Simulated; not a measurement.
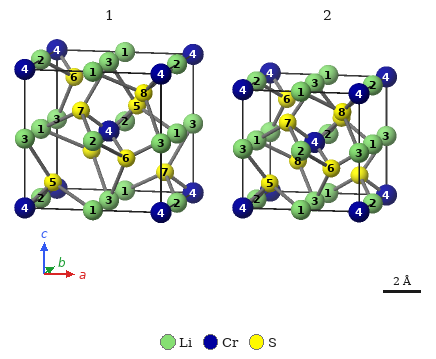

Two geometries of solid Li3CrS4 (built on the Tl3VS4 type) (coarse preliminary run), drawn at one scale. One is the start of a relaxation, the other its converged end. A ball-and-stick model of the conventional cell (2 times the calculation's cell), seen slightly off an axis. Lengths and directions refer to the drawn axes.

These are results of DFT PBE, scalar-relativistic, plane waves, PAW, not measurements. Set-up: plane-wave cutoff 420 eV; k-point mesh 4 × 4 × 4; occupations gaussian; smearing width 0.1 eV; collinear spin; cell and atoms relaxed; force threshold 0.04 eV/Å; at most 70 steps.

**Which one is relaxed?**

Structure 2 is the relaxed one. Case: Tl3VS4 type (I-43m, No. 217). The largest moves relative to the cell, 0.23 Å, are those of S5, S6, S7 and S8. S8 goes along [−1 1 −1]. Li and Cr stay in place. The volume changes by −37.9 %, with a = b = c 7.686 → 6.559 Å (−14.7 %). Among the contacts that change: Li1–S5 3.138 → 2.688 Å, Cr4–S5 2.223 → 2.130 Å. The space group stays I-43m (No. 217). After 3 accepted moves (4 points after the start) the energy has fallen by 275 meV per atom. The largest force component goes from 0.5 to 0.035 eV/Å. Pressure: −6.76 GPa at the start and 0.19 GPa at the end. At 1 point the geometry stayed and the basis and grid were re-selected for the new cell (energy shift of 0.5 meV per atom at most each time). Cost: 64 s on 1 thread of Arm Neoverse V1, on a shared host, peak memory 0.47 GiB.
